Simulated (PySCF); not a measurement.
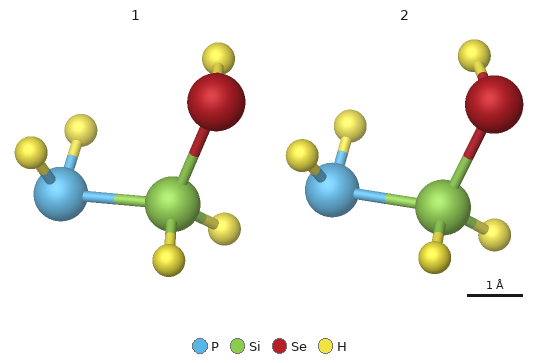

Two geometries of SiPH5Se, drawn at one scale. One is the start of a relaxation, the other its converged end. Style: ball-and-stick. Shown at a tilt.

Computed with PBE0-D3(BJ)/def2-SVP geometry optimisation, gas phase in PySCF 2.14.0, density-fitted response routines. 

Question: Which one is relaxed?

Answer: Structure 1 is the relaxed one. The start comes from GFN2-xTB. Its atoms were then displaced at random by about 0.01 Å. Over 8 geometry steps the energy falls by 0.180 eV. The atom that moves furthest after the best rigid fit is an H atom (0.25 Å). Largest moves by element: H 0.25 Å, Se 0.21 Å, P 0.10 Å, Si 0.07 Å. Some distances before and after: H–P 1.357 → 1.430 Å, H–Se 1.439 → 1.472 Å, H–Si 1.462 → 1.494 Å, Se–Si 2.307 → 2.287 Å. Among the angles between lasting bonds that change: Se–Si–H 107.5° → 111.0°, H–Si–H 112.3° → 109.5°, Si–P–H 95.8° → 93.2°. Among other motions, groups turn about Se–Si by about 20°. The run took 26 s on 1 thread of Intel(R) Xeon(R) CPU @ 2.60GHz (shared host).
